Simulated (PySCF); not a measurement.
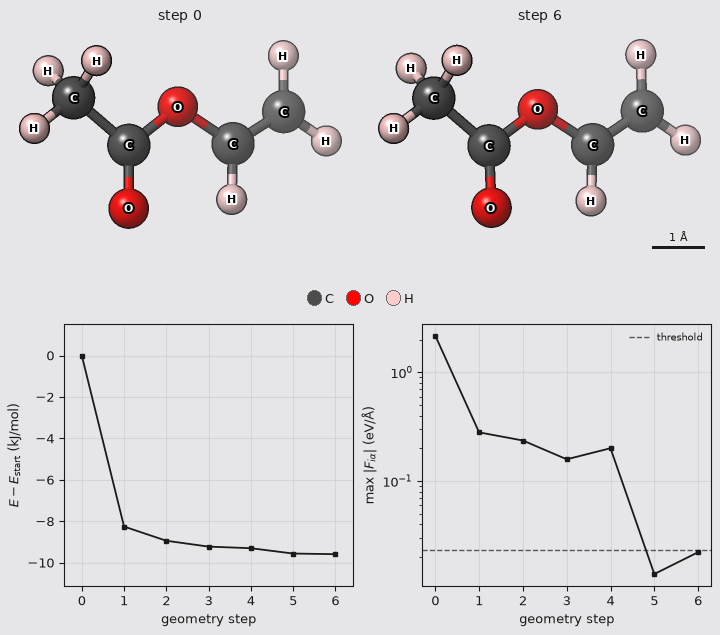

First and last geometry of a relaxation of C₄H₆O₂, with the history of the run. Style: ball-and-stick. Shown at a tilt.

The start comes from MMFF94s.

Level of theory: PBE0-D3(BJ)/def2-SVP geometry optimisation, gas phase in PySCF. 

> What do the curves and the structures tell?

It converged. The largest move after the best rigid fit is that of an H atom, 0.073 Å. By element the largest moves are H 0.073 Å, O 0.057 Å, C 0.030 Å. Some distances before and after: C–O 1.395 → 1.368 Å, C–O 1.224 → 1.198 Å, C–O 1.373 → 1.359 Å, C–H 1.085 → 1.092 Å. Bond angles that change, for instance: H–C–H 110.7° → 107.1°, O–C–O 127.0° → 123.4°, C–O–C 116.1° → 118.4°. After 6 geometry steps the energy has fallen by 9.59 kJ/mol. Largest force component: 2.2 eV/Å at the start, 0.022 eV/Å at the end.

Time and hardware: the PBE0-D3(BJ)/def2-SVP geometry optimisation behind this (12 atoms in its input) needed 26 s (wall time) on one thread (processor not recorded).
